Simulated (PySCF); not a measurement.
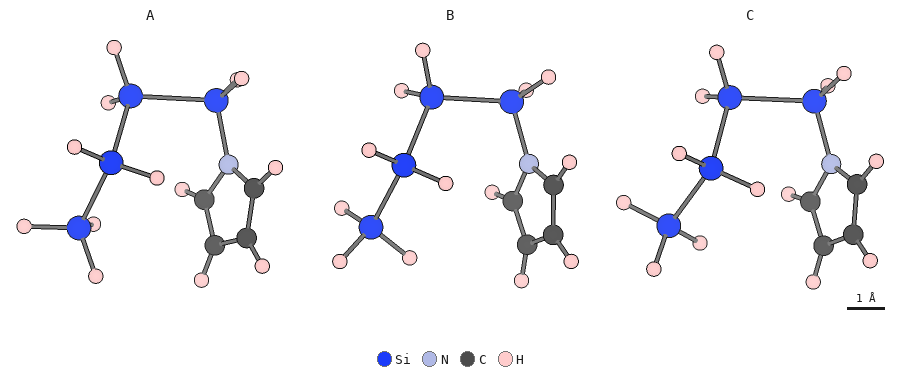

3 geometries from one relaxation of C4H13NSi4, in shuffled order. A ball-and-stick model, seen face on.

The start comes from GFN2-xTB. Its atoms were then displaced at random by about 0.01 Å.

These are results of PBE0-D3(BJ)/def2-SVP geometry optimisation, gas phase in PySCF, not measurements. 

Q: Order the frames from highest to lowest energy.

A: B, C, A. They are steps 0, 14, 24, at +40.9 kJ/mol, +3.02 kJ/mol relative to the last. The largest move after the best rigid fit is that of an H atom, 1.60 Å. Largest moves by element: H 1.60 Å, C 0.36 Å, Si 0.30 Å, N 0.07 Å. Near-neighbour distances that change, for instance: Si–Si 2.269 → 2.347 Å, H–Si 1.432 → 1.498 Å, H–Si 1.459 → 1.498 Å, Si–Si 2.309 → 2.348 Å. Among the angles between lasting bonds that change: Si–Si–Si 113.9° → 103.1°, N–Si–H 103.1° → 110.0°, H–Si–H 102.0° → 108.0°. Among other motions, torsion angles change about Si–Si by about 60°. After 24 geometry steps the energy has fallen by 40.9 kJ/mol.

Timing: the PBE0-D3(BJ)/def2-SVP geometry optimisation behind this (22 atoms in its input) took 12 min (wall time) on one thread of Arm Neoverse V1, with a peak memory of 1.3 GiB. The host was shared with other jobs.
